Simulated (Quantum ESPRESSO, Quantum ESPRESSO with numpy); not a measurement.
# KLiH2 (invented, alpha-NaFeO2 type): Seebeck coefficient, 600 K against p-type doping, fitted and tested on a withheld row

System: KLiH2 (invented, alpha-NaFeO2 type), 1 Li, 1 K and 2 H in the cell, space group R-3m. Cell as run: a = 5.969, b = 5.969, c = 5.969 Å, angles 32.2, 32.2, 32.2°, 4 atoms. From the study “Band extrema and thermoelectric coefficients of KLiH2 (invented, alpha-NaFeO2 type)”.

Method: DFT LDA, scalar-relativistic, plane waves, GBRV ultrasoft pseudopotentials (Quantum ESPRESSO 7.5). Settings shared by all rows: cutoff 45 Ry. At 300 K and 1e18 cm⁻³ the electrons give a Lorenz number of 3.06e-8 V²/K², against 1.86e-8 for one parabolic band: non-parabolic or further bands raise it, and so does an edge that the interpolation resolves poorly, so the value is rough. Semilocal functionals usually give gaps that are too small, and light masses that are too light along with them. The structure was built on a prototype and is not known to exist; its stability against other structures was not tested.

Mean of the diagonal.

Computed values, one withheld:

```tsv
p-type doping (cm⁻³)	Seebeck coefficient, 600 K (μV/K)
1.000e17	937.6
1.000e18	739.2
3.000e18	?
1.000e19	541.0
3.000e19	446.7
1.000e20	344.3
3.000e20	253.5
1.000e21	162.8
```

Q: Choose a law, fit it, and give the withheld Seebeck coefficient, 600 K (p-type doping = 3.000e18 cm⁻³).

**Law.** For a non-degenerate semiconductor the Seebeck coefficient moves by (k/e) ln 10 = 198 μV/K for each decade of carriers, a straight line in log10 n. Only rows with |S| over 200 μV/K (a picked bound, near the onset of degeneracy) and past any maximum of |S| are used. In symbols, S = c0 + c1 log10 n, with Seebeck coefficient, 600 K in μV/K.

**Fit.** Least squares on 6 rows: the means are 18.9923 for log10 n and 543.717 for the value; the sums about the means are Sxx = 8.40871 and Sxy = -1657.59. So c1 = Sxy/Sxx = -197.128 and c0 = 543.717 − c1 × 18.9923 = 4287.64.

```tsv
p-type doping (cm⁻³)	log10 n	computed	fit	computed − fit
1.000e17	17	937.6	936.46	1.14
1.000e18	18	739.2	739.34	-0.14
1.000e19	19	541.0	542.21	-1.21
3.000e19	19.477	446.7	448.18	-1.48
1.000e20	20	344.3	345.08	-0.78
3.000e20	20.477	253.5	251.05	2.45
```

The slope is -197 μV/K a decade, 99 % of the non-degenerate 198.

**Prediction.** At p-type doping = 3.000e18 cm⁻³, log10 n = 18.477, so the law predicts 645.31 μV/K. The computed value is 644.6 μV/K, 0.71 below the prediction (0.1 % of it). The row lies between fitted rows, so this is an interpolation. The miss is smaller than the rms residual of the fit, 1.39.

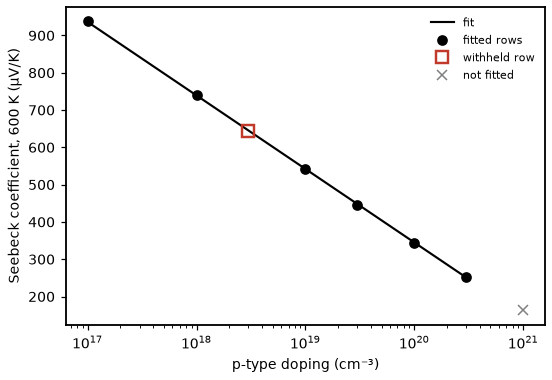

The rows, the fitted law and the withheld row.

Measured cost of this study's runs, whether or not they are used above (Quantum ESPRESSO's pw.x, LDA, KLiH2, 4 atoms, cutoff 45 Ry), all on 4 MPI ranks of Arm Neoverse V2, shared host:

| run | k-mesh | dense mesh | runs | wall time |
| --- | --- | --- | --- | --- |
| SCF | 6×6×6 | – | 1 | 7.5 s |
| cell relaxation | 9×9×9 | – | 1 | 5.6 min |
| SCF | 9×9×9 | – | 1 | 28 s |
| states at fixed density | 12×12×12 | 12×12×12 | 1 | 56 s |
| bands at fixed density | – | – | 2 | 19 to 67 s each |

Each time is that of one step. Some steps read the files of earlier runs, which need not all be listed here.

[Launcher and loader lines and one remark on files are left out of these logs.]

[Logs are printed without paths, hosts, clocks, repeated set-up lines and the standing remarks that a program may print on its own settings, such as how far it seeks lower states.]

[Hosts, paths, dates, database ids (printed as entryN), source tags and the programs' standing remarks are cut or masked in the printed files.]
